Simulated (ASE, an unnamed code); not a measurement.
**random wurtzite alloy of AlN and GaN (72 atoms): close-ups with forces and charges**

The cell holds 72 atoms: 18 Ga, 36 N and 18 Al. Its edges and angles: a = 9.451 Å, b = 9.452 Å, c = 10.167 Å, α = 90.0°, β = 90.0°, γ = 120.0°. It derives from AlN (wurtzite) and GaN, repeated 3×3×2. Wurtzite AlN, 3 x 3 x 2 conventional cells, 18 of 36 Al sites given to Ga at random (x = 0.500), lattice by Vegard's rule (a = 3.151 Å, c = 5.083 Å); not relaxed, displaced by a Gaussian of 0.02 Å.

Method: Kohn-Sham DFT, PBEsol, PAW (set soft_2), plane waves (unnamed code; cutoff 420 eV, Γ point, fermi-dirac smearing of 0.05 eV), at the geometry as built.

The whole cell was solved; only parts of it are printed.

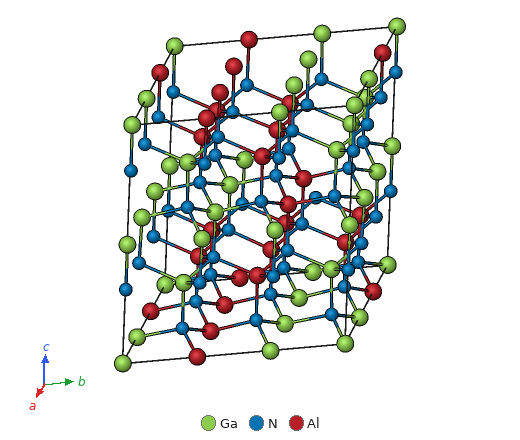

The whole cell (gallium green, nitrogen blue, aluminium red). Bonds to atoms that aren't drawn are left out. Some periodic images of atoms are drawn too.

A closer look about N24, which bears the longest force: 48 atoms, nearest first, numbered in the order of the input, with positions taken from that point.

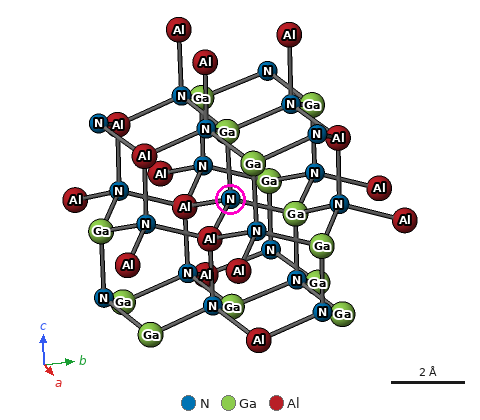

The atoms of the table, within 4.9 Å (arrows a, b, c point along x, y, z); some may hide others; the central atom is ringed.

| atom | x | y | z | distance (Å) | bonds | Löwdin charge (e) | Fx | Fy | Fz (eV/Å) |
| --- | --- | --- | --- | --- | --- | --- | --- | --- | --- |
| N24 | 0.00 | 0.00 | 0.00 | 0.00 | 4 | -0.87 | -0.26 | -1.57 | -0.37 |
| Ga23 | 0.03 | 1.80 | -0.59 | 1.89 | 4 | 0.76 | -0.67 | 0.25 | 0.32 |
| Al15 | 1.55 | -0.97 | -0.58 | 1.92 | 4 | 1.10 | 0.43 | 0.80 | -0.01 |
| Ga17 | -0.03 | -0.04 | 1.93 | 1.93 | 4 | 0.75 | 0.07 | 0.48 | 0.11 |
| Al63 | -1.59 | -0.94 | -0.59 | 1.94 | 4 | 1.10 | 0.36 | -0.01 | 0.49 |
| N22 | 0.01 | 1.79 | -2.49 | 3.07 | 4 | -0.74 | -0.17 | -0.02 | -0.54 |
| N62 | -1.57 | -0.92 | -2.50 | 3.10 | 4 | -0.89 | -1.16 | -0.68 | 0.78 |
| Ga21 | -0.04 | -0.05 | -3.10 | 3.10 | 4 | 0.76 | 1.12 | 0.62 | -0.70 |
| N14 | 1.57 | -0.95 | -2.50 | 3.10 | 4 | -0.88 | 0.60 | 0.72 | 0.49 |
| N18 | 0.00 | 1.78 | 2.55 | 3.11 | 4 | -0.86 | 0.75 | 0.58 | 0.94 |
| N32 | 1.56 | 2.70 | 0.05 | 3.12 | 4 | -0.87 | 0.65 | 1.09 | 0.43 |
| N10 | 1.53 | -0.97 | 2.57 | 3.15 | 4 | -0.88 | 0.42 | -0.24 | 0.37 |
| N8 | -1.57 | 2.74 | 0.02 | 3.15 | 4 | -0.81 | -0.20 | 0.34 | -0.21 |
| N16 | 1.56 | -2.75 | 0.02 | 3.16 | 4 | -0.94 | 1.25 | 0.44 | 0.71 |
| N72 | -3.17 | -0.04 | 0.03 | 3.17 | 4 | -0.88 | 0.74 | -0.26 | -0.35 |
| N48 | 3.17 | -0.01 | 0.02 | 3.17 | 4 | -0.86 | -0.36 | -1.14 | -0.51 |
| N58 | -1.58 | -0.94 | 2.59 | 3.18 | 4 | -0.87 | -0.16 | -1.00 | 0.01 |
| N64 | -1.58 | -2.77 | 0.04 | 3.19 | 4 | -0.94 | -0.38 | 0.65 | -0.06 |
| Ga41 | 3.12 | -0.03 | 1.95 | 3.68 | 4 | 0.74 | 0.24 | 0.14 | 0.16 |
| Ga71 | -3.16 | 1.80 | -0.60 | 3.68 | 4 | 0.75 | 0.50 | 0.11 | -0.11 |
| Ga47 | 3.16 | 1.81 | -0.60 | 3.69 | 4 | 0.76 | -0.25 | -0.10 | 0.37 |
| Ga1 | -1.57 | 2.72 | 1.97 | 3.70 | 4 | 0.75 | 0.30 | 0.00 | -0.47 |
| Al9 | 1.56 | -2.73 | 1.96 | 3.71 | 4 | 1.11 | 0.48 | -0.42 | -0.24 |
| Al25 | 1.61 | 2.71 | 1.96 | 3.71 | 4 | 1.10 | -0.53 | -0.45 | 0.20 |
| Ga55 | 0.05 | -3.68 | -0.55 | 3.72 | 4 | 0.76 | -1.13 | 0.61 | -0.68 |
| Ga65 | -3.16 | -0.03 | 1.97 | 3.73 | 4 | 0.75 | 0.16 | 0.63 | -0.10 |
| Al57 | -1.58 | -2.76 | 1.94 | 3.73 | 4 | 1.09 | 0.26 | 0.26 | 0.22 |
| N46 | 3.12 | 1.78 | -2.50 | 4.38 | 4 | -0.81 | 0.81 | -0.88 | -0.49 |
| Al69 | -3.12 | -0.08 | -3.10 | 4.40 | 4 | 1.11 | -0.42 | 1.23 | -0.78 |
| Ga29 | 1.59 | 2.68 | -3.10 | 4.40 | 4 | 0.76 | -0.45 | 0.01 | -0.58 |
| N54 | -0.04 | -3.64 | -2.49 | 4.41 | 4 | -0.73 | 0.73 | -0.11 | -0.13 |
| N70 | -3.12 | 1.78 | -2.55 | 4.41 | 4 | -0.80 | -0.48 | -0.80 | 0.35 |
| Ga5 | -1.57 | 2.71 | -3.13 | 4.43 | 4 | 0.76 | 0.01 | 0.02 | -0.01 |
| Al45 | 3.15 | -0.04 | -3.12 | 4.43 | 4 | 1.11 | -0.07 | 0.24 | -0.07 |
| N50 | 0.01 | -3.64 | 2.54 | 4.44 | 4 | -0.88 | -0.41 | 0.77 | -0.17 |
| Ga13 | 1.57 | -2.72 | -3.16 | 4.46 | 4 | 0.76 | -0.37 | -0.60 | 0.60 |
| N66 | -3.15 | 1.85 | 2.57 | 4.46 | 4 | -0.74 | 0.05 | -1.04 | 0.00 |
| N42 | 3.15 | 1.79 | 2.62 | 4.47 | 4 | -0.88 | -0.40 | 0.45 | -0.28 |
| Ga61 | -1.59 | -2.76 | -3.16 | 4.49 | 4 | 0.76 | 0.18 | 0.14 | 0.36 |
| Al39 | -4.68 | -0.91 | -0.56 | 4.81 | 4 | 1.09 | -0.99 | -0.42 | -0.29 |
| Al31 | 1.59 | 4.52 | -0.59 | 4.82 | 4 | 1.09 | -0.09 | -0.09 | 0.14 |
| Al7 | -1.59 | 4.53 | -0.61 | 4.84 | 4 | 1.10 | 0.27 | 0.08 | 0.48 |
| Al11 | 1.56 | -0.95 | 4.48 | 4.84 | 4 | 1.09 | -0.02 | 0.36 | 0.43 |
| Al7 | 3.14 | -3.65 | -0.61 | 4.86 | 4 | 1.10 | 0.27 | 0.08 | 0.48 |
| Al59 | -1.59 | -0.96 | 4.49 | 4.86 | 4 | 1.09 | 0.39 | 0.40 | 0.27 |
| Al31 | -3.14 | -3.67 | -0.59 | 4.87 | 4 | 1.09 | -0.09 | -0.09 | 0.14 |
| Al19 | -0.02 | 1.79 | 4.54 | 4.88 | 4 | 1.08 | 0.05 | -0.23 | -0.51 |
| Al39 | 4.77 | -0.91 | -0.56 | 4.88 | 4 | 1.09 | -0.99 | -0.42 | -0.29 |

The column of bonds counts only the pairs N-Al within 2.38 Å, N-Ga within 2.38 Å; other neighbours, such as metal atoms beside each other in a compound, aren't counted, and periodic images can show an atom twice.

The surroundings of N26, whose charge lies farthest from its element's mean, nearest first, numbered as they follow in the input and with coordinates relative to it.

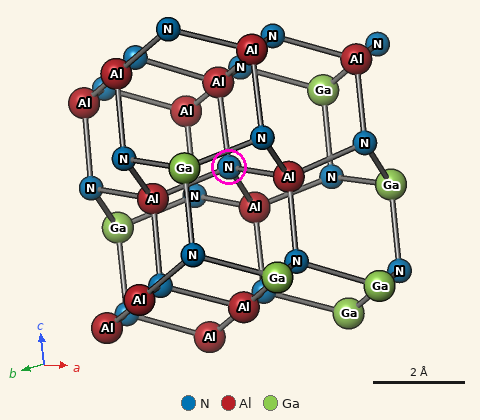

The atoms of the table, within 4.5 Å (arrows a, b, c point along x, y, z); some may hide others; the central atom is ringed.

| atom | x | y | z | distance (Å) | bonds | Löwdin charge (e) | Fx | Fy | Fz (eV/Å) |
| --- | --- | --- | --- | --- | --- | --- | --- | --- | --- |
| N26 | 0.00 | 0.00 | 0.00 | 0.00 | 4 | -1.01 | -0.27 | 0.05 | 0.06 |
| Al57 | 1.54 | 0.90 | -0.62 | 1.90 | 4 | 1.09 | 0.26 | 0.26 | 0.22 |
| Al33 | -1.56 | 0.90 | -0.61 | 1.90 | 4 | 1.07 | -0.66 | 0.27 | -0.17 |
| Al25 | 0.01 | -1.81 | -0.60 | 1.91 | 4 | 1.10 | -0.53 | -0.45 | 0.20 |
| Al27 | -0.02 | 0.04 | 1.92 | 1.92 | 4 | 1.08 | -0.05 | -0.86 | 0.62 |
| N64 | 1.54 | 0.89 | -2.52 | 3.09 | 4 | -0.94 | -0.38 | 0.65 | -0.06 |
| N32 | -0.04 | -1.82 | -2.51 | 3.11 | 4 | -0.87 | 0.65 | 1.09 | 0.43 |
| N60 | 1.57 | 0.90 | 2.53 | 3.11 | 4 | -0.87 | -0.92 | 0.38 | -0.73 |
| N58 | 1.54 | 2.73 | 0.03 | 3.13 | 4 | -0.87 | -0.16 | -1.00 | 0.01 |
| N50 | 3.14 | 0.02 | -0.03 | 3.14 | 4 | -0.88 | -0.41 | 0.77 | -0.17 |
| N42 | 1.55 | -2.73 | 0.06 | 3.14 | 4 | -0.88 | -0.40 | 0.45 | -0.28 |
| N28 | -0.04 | -1.83 | 2.57 | 3.15 | 4 | -0.93 | 0.16 | 0.44 | -1.18 |
| N40 | -1.59 | 0.92 | -2.57 | 3.16 | 4 | -1.00 | -0.04 | -0.10 | 0.24 |
| Al31 | -0.01 | -0.01 | -3.16 | 3.16 | 4 | 1.09 | -0.09 | -0.09 | 0.14 |
| N18 | -1.59 | -2.74 | -0.01 | 3.17 | 4 | -0.86 | 0.75 | 0.58 | 0.94 |
| N36 | -1.60 | 0.93 | 2.58 | 3.18 | 4 | -0.94 | 0.11 | -0.58 | -1.38 |
| N34 | -1.60 | 2.75 | 0.02 | 3.18 | 4 | -0.87 | -0.23 | -1.28 | 0.27 |
| N2 | -3.19 | 0.02 | 0.01 | 3.19 | 4 | -0.94 | 0.44 | 0.99 | 0.11 |
| Al59 | 1.53 | 2.71 | 1.93 | 3.66 | 4 | 1.09 | 0.39 | 0.40 | 0.27 |
| Ga49 | 3.15 | -1.80 | -0.59 | 3.67 | 4 | 0.76 | -0.56 | -0.39 | -0.25 |
| Al35 | -1.59 | 2.70 | 1.93 | 3.68 | 4 | 1.08 | -0.27 | 0.91 | 0.47 |
| Ga65 | -0.03 | 3.63 | -0.59 | 3.68 | 4 | 0.75 | 0.16 | 0.63 | -0.10 |
| Ga51 | 3.14 | 0.00 | 1.92 | 3.68 | 4 | 0.75 | -0.09 | -0.49 | 0.03 |
| Ga1 | -3.17 | -1.81 | -0.60 | 3.69 | 4 | 0.75 | 0.30 | 0.00 | -0.47 |
| Al43 | 1.54 | -2.75 | 1.94 | 3.70 | 4 | 1.09 | 0.17 | 0.37 | 0.64 |
| Al3 | -3.17 | 0.00 | 1.92 | 3.71 | 4 | 1.09 | -0.17 | 0.15 | 0.48 |
| Al19 | -1.62 | -2.73 | 1.97 | 3.74 | 4 | 1.08 | 0.05 | -0.23 | -0.51 |
| N56 | 3.13 | -1.79 | -2.53 | 4.41 | 4 | -0.74 | 0.08 | -0.73 | 0.26 |
| N72 | -0.04 | 3.63 | -2.54 | 4.42 | 4 | -0.88 | 0.74 | -0.26 | -0.35 |
| N68 | 0.00 | 3.63 | 2.55 | 4.43 | 4 | -0.93 | -0.28 | -1.16 | 0.40 |
| N8 | -3.17 | -1.78 | -2.55 | 4.44 | 4 | -0.81 | -0.20 | 0.34 | -0.21 |
| Al63 | 1.53 | 2.72 | -3.16 | 4.44 | 4 | 1.10 | 0.36 | -0.01 | 0.49 |
| Ga47 | 1.56 | -2.71 | -3.16 | 4.45 | 4 | 0.76 | -0.25 | -0.10 | 0.37 |
| Ga55 | 3.18 | -0.02 | -3.11 | 4.45 | 4 | 0.76 | -1.13 | 0.61 | -0.68 |
| Al39 | -1.56 | 2.76 | -3.13 | 4.45 | 4 | 1.09 | -0.99 | -0.42 | -0.29 |
| Ga23 | -1.57 | -2.72 | -3.16 | 4.46 | 4 | 0.76 | -0.67 | 0.25 | 0.32 |
| N52 | 3.15 | -1.84 | 2.57 | 4.46 | 4 | -0.80 | -1.30 | -0.01 | -0.47 |
| N4 | -3.21 | -1.81 | 2.54 | 4.47 | 4 | -0.87 | 1.33 | 0.46 | -0.46 |
| Al7 | -3.19 | 0.01 | -3.18 | 4.50 | 4 | 1.10 | 0.27 | 0.08 | 0.48 |

The column of bonds counts only the pairs N-Al within 2.38 Å, N-Ga within 2.38 Å; other neighbours, such as metal atoms beside each other in a compound, aren't counted, and periodic images can show an atom twice.

A closer look about N8, picked at random: 39 atoms, nearest first, numbered in the order of the input, with positions taken from that point.

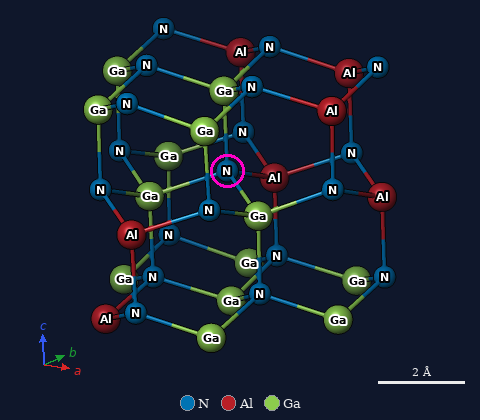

The atoms of the table, within 4.5 Å (arrows a, b, c point along x, y, z); some may hide others; the central atom is ringed.

| atom | x | y | z | distance (Å) | bonds | Löwdin charge (e) | Fx | Fy | Fz (eV/Å) |
| --- | --- | --- | --- | --- | --- | --- | --- | --- | --- |
| N8 | 0.00 | 0.00 | 0.00 | 0.00 | 4 | -0.81 | -0.20 | 0.34 | -0.21 |
| Al7 | -0.02 | 1.79 | -0.63 | 1.90 | 4 | 1.10 | 0.27 | 0.08 | 0.48 |
| Ga71 | -1.59 | -0.94 | -0.62 | 1.95 | 4 | 0.75 | 0.50 | 0.11 | -0.11 |
| Ga23 | 1.60 | -0.94 | -0.61 | 1.95 | 4 | 0.76 | -0.67 | 0.25 | 0.32 |
| Ga1 | 0.00 | -0.02 | 1.95 | 1.95 | 4 | 0.75 | 0.30 | 0.00 | -0.47 |
| N6 | -0.03 | 1.80 | -2.53 | 3.10 | 4 | -0.81 | 0.43 | 0.09 | 0.51 |
| N22 | 1.57 | -0.95 | -2.51 | 3.11 | 4 | -0.74 | -0.17 | -0.02 | -0.54 |
| N66 | -1.58 | -0.89 | 2.55 | 3.13 | 4 | -0.74 | 0.05 | -1.04 | 0.00 |
| N2 | -0.02 | 1.80 | 2.56 | 3.13 | 4 | -0.94 | 0.44 | 0.99 | 0.11 |
| N32 | 3.13 | -0.04 | 0.03 | 3.13 | 4 | -0.87 | 0.65 | 1.09 | 0.43 |
| N18 | 1.57 | -0.96 | 2.53 | 3.13 | 4 | -0.86 | 0.75 | 0.58 | 0.94 |
| N40 | 1.58 | 2.71 | -0.02 | 3.14 | 4 | -1.00 | -0.04 | -0.10 | 0.24 |
| N16 | -1.59 | 2.70 | 0.00 | 3.14 | 4 | -0.94 | 1.25 | 0.44 | 0.71 |
| N70 | -1.56 | -0.95 | -2.57 | 3.15 | 4 | -0.80 | -0.48 | -0.80 | 0.35 |
| Ga5 | 0.00 | -0.03 | -3.15 | 3.15 | 4 | 0.76 | 0.01 | 0.02 | -0.01 |
| N24 | 1.57 | -2.74 | -0.02 | 3.15 | 4 | -0.87 | -0.26 | -1.57 | -0.37 |
| N56 | -3.16 | -0.01 | 0.01 | 3.16 | 4 | -0.74 | 0.08 | -0.73 | 0.26 |
| N72 | -1.60 | -2.78 | 0.01 | 3.20 | 4 | -0.88 | 0.74 | -0.26 | -0.35 |
| Ga55 | -3.10 | 1.77 | -0.57 | 3.62 | 4 | 0.76 | -1.13 | 0.61 | -0.68 |
| Al31 | 3.15 | 1.78 | -0.61 | 3.67 | 4 | 1.09 | -0.09 | -0.09 | 0.14 |
| Al33 | 1.60 | 2.68 | 1.93 | 3.68 | 4 | 1.07 | -0.66 | 0.27 | -0.17 |
| Ga49 | -3.14 | -0.01 | 1.96 | 3.70 | 4 | 0.76 | -0.56 | -0.39 | -0.25 |
| Al9 | -1.60 | 2.71 | 1.94 | 3.70 | 4 | 1.11 | 0.48 | -0.42 | -0.24 |
| Ga17 | 1.54 | -2.78 | 1.91 | 3.71 | 4 | 0.75 | 0.07 | 0.48 | 0.11 |
| Al25 | 3.18 | -0.03 | 1.94 | 3.72 | 4 | 1.10 | -0.53 | -0.45 | 0.20 |
| Al63 | -0.02 | -3.68 | -0.61 | 3.73 | 4 | 1.10 | 0.36 | -0.01 | 0.49 |
| Ga65 | -1.59 | -2.77 | 1.96 | 3.74 | 4 | 0.75 | 0.16 | 0.63 | -0.10 |
| N50 | -3.14 | 1.80 | 2.52 | 4.41 | 4 | -0.88 | -0.41 | 0.77 | -0.17 |
| N30 | 3.16 | 1.76 | -2.55 | 4.43 | 4 | -0.80 | -0.35 | 0.51 | 1.20 |
| Ga37 | 1.59 | 2.71 | -3.12 | 4.43 | 4 | 0.75 | -0.36 | -0.07 | 0.14 |
| N26 | 3.17 | 1.78 | 2.55 | 4.44 | 4 | -1.01 | -0.27 | 0.05 | 0.06 |
| Ga29 | 3.16 | -0.05 | -3.12 | 4.44 | 4 | 0.76 | -0.45 | 0.01 | -0.58 |
| Ga53 | -3.16 | -0.01 | -3.12 | 4.44 | 4 | 0.76 | 0.14 | -0.41 | -0.37 |
| N62 | 0.00 | -3.65 | -2.52 | 4.44 | 4 | -0.89 | -1.16 | -0.68 | 0.78 |
| N54 | -3.20 | 1.81 | -2.51 | 4.45 | 4 | -0.73 | 0.73 | -0.11 | -0.13 |
| Ga21 | 1.53 | -2.79 | -3.12 | 4.45 | 4 | 0.76 | 1.12 | 0.62 | -0.70 |
| Al69 | -1.55 | -2.81 | -3.12 | 4.48 | 4 | 1.11 | -0.42 | 1.23 | -0.78 |
| Ga13 | -1.59 | 2.73 | -3.18 | 4.48 | 4 | 0.76 | -0.37 | -0.60 | 0.60 |
| N58 | -0.02 | -3.68 | 2.58 | 4.49 | 4 | -0.87 | -0.16 | -1.00 | 0.01 |

The column of bonds counts only the pairs N-Al within 2.38 Å, N-Ga within 2.38 Å; other neighbours, such as metal atoms beside each other in a compound, aren't counted, and periodic images can show an atom twice.

Length of the force by element:

| element | coordination | atoms | mean length of the force (eV/Å) | spread | least | most |
| --- | --- | --- | --- | --- | --- | --- |
| Al | all | 18 | 0.715 | 0.315 | 0.187 | 1.52 |
| Ga | all | 18 | 0.622 | 0.359 | 0.0279 | 1.46 |
| N | all | 36 | 1.02 | 0.396 | 0.260 | 1.64 |

Löwdin charges by element (they lack the spilled electrons, 0.026 e an atom on average):

| element | coordination | atoms | mean charge (e) | spread | least | most |
| --- | --- | --- | --- | --- | --- | --- |
| Al | all | 18 | 1.09 | 0.0094 | 1.07 | 1.11 |
| Ga | all | 18 | 0.754 | 0.006 | 0.744 | 0.764 |
| N | all | 36 | -0.872 | 0.0723 | -1.01 | -0.735 |

Only the Γ point is sampled, in a cell whose shortest periodic width is 8 Å. The Löwdin charges lack the electrons that the projection spills, 0.026 e an atom on average.

Measured cost: 5.4 s on 8 threads of Arm Neoverse V2, shared host (unnamed code, SCF and DOS, PBEsol, AlGaN2, 72 atoms, k-mesh 1×1×1, cutoff 420 eV).

[Hosts, paths, dates, database ids (printed as entryN), source tags and the programs' standing remarks are cut or masked in the printed files.]
